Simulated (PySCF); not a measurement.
```xyz
8
charge 0, multiplicity 1
C    -0.7316   -0.2164   -0.0935
C     0.7384    0.2008    0.0998
H    -0.9406   -0.6705   -1.1339
H    -1.2962    0.6743   -0.2399
H    -1.0695   -0.8496    0.7656
H     1.5494   -0.5603    0.2372
H     0.7137    0.8942    0.9109
H     1.0402    0.7547   -0.7439
```

Geometry: a frame of a GFN2-xTB molecular-dynamics simulation, not a minimum.

What structure does this define?

It has 8 atoms: 2 carbon and 6 hydrogen (C₂H₆). As SMILES it reads `CC`. It has no ring. Coordination: 2 C tetrahedral.

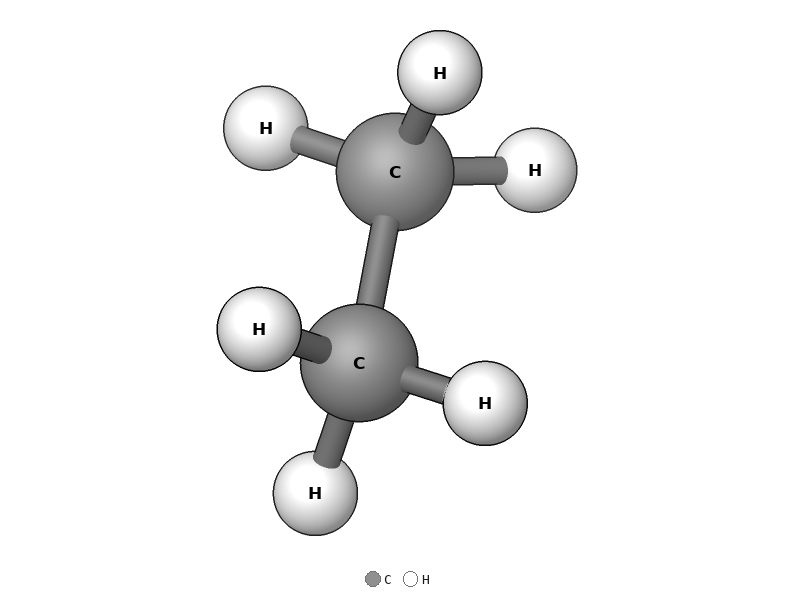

Time and hardware: the PBE0/pcSseg-1 NMR shielding run behind this (8 atoms in its input) took 5.2 s of wall time on one thread (processor not recorded).
